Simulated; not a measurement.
**COSeZn: density, localisation and related maps**

Input file:

```
crystal:
  periodic: [false, false, false]
  atoms:
    - symbol: C
      position_ang: [0.000000, 0.000000, -1.206440]
    - symbol: O
      position_ang: [0.000000, 0.000000, -2.348975]
    - symbol: Se
      position_ang: [0.000000, 0.000000, 2.841471]
    - symbol: Zn
      position_ang: [0.000000, 0.000000, 0.713944]
basis:
  gaussian:
    orbitals: def2-TZVPD
hamiltonian:
  xc: pbe0
output: {forces: true, orbitals: {seedname: orbitals}}
```

Run with:

```sh
dft run input.yaml --threads 2 --pin off --max-ram 4350MiB --events-out events.jsonl --progress --plain --runs-dir runs
```

Geometry: r2SCAN-D4/def2-SVP.

The calculation used isolated molecule in a Gaussian basis; Kohn-Sham density functional theory, functional PBE0.

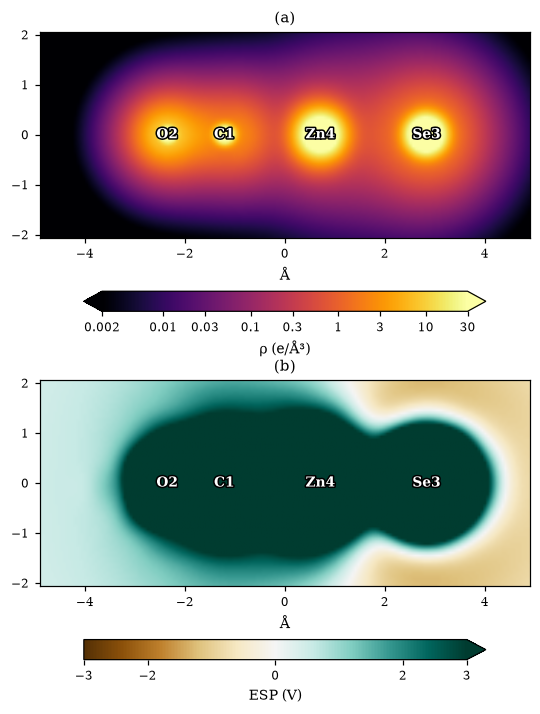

Figure 1. (a) electron density; (b) molecular electrostatic potential on a plane that holds the molecular axis.

What do the fields say about this system?

The section cuts through C, O, Se and Zn sites.
C–O (1.14 Å): the density is about 4.1 e/Å³ at the midpoint.
C–Zn (1.92 Å): ρ at the midpoint is about 0.73 e/Å³.
Zn–Se (2.13 Å): ρ at the midpoint is about 0.76 e/Å³.
In this plane, outside the dense part of the molecule, the potential is most negative (−1.3 V) near Se3.

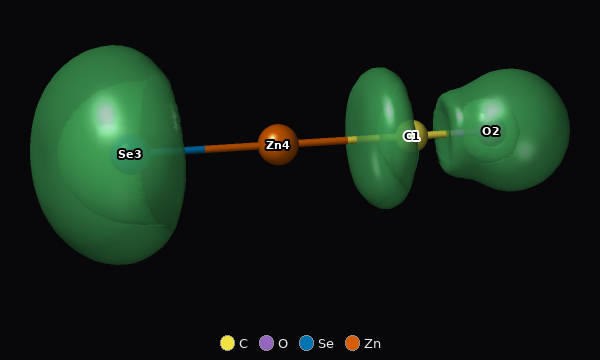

Figure 2. Isosurface of the ELF at 0.75 (green), seen from one side. Core shells and regions of very low density are left out.

What do the ELF domains correspond to?

At this value the surface marks out one lobe of the valence shell of C pointing towards Zn (polar bonds), one region on O in which the atom's valence shell and bonds are merged and one ring or bowl of non-bonding electrons around Se.


C–O (1.14 Å): the ELF peaks at about 0.85 between the atoms; a short, multiple covalent bond. C–Zn (1.92 Å): the ELF peaks at about 0.95 in the valence shell of C, 0.6 Å from its nucleus, and is about 0.25 at the midpoint.

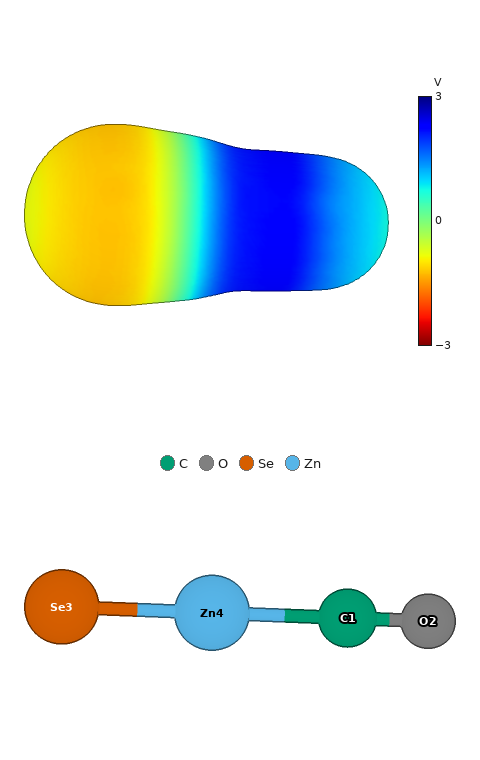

Figure 3. The molecular electrostatic potential painted on the density surface at 0.002 e/bohr³, seen at a tilt; red is negative and blue positive. The bare structure is drawn below in the same view.

Where is the surface potential most negative and most positive?

The most negative region (about −1.2 V) lies over Se3, the most positive (about +2.3 V) over C1 and Zn4.

Timing: the run behind this (4 atoms in its input) needed 7.8 s on 2 threads of Arm Neoverse V2. The host was shared, and the program was a development build.
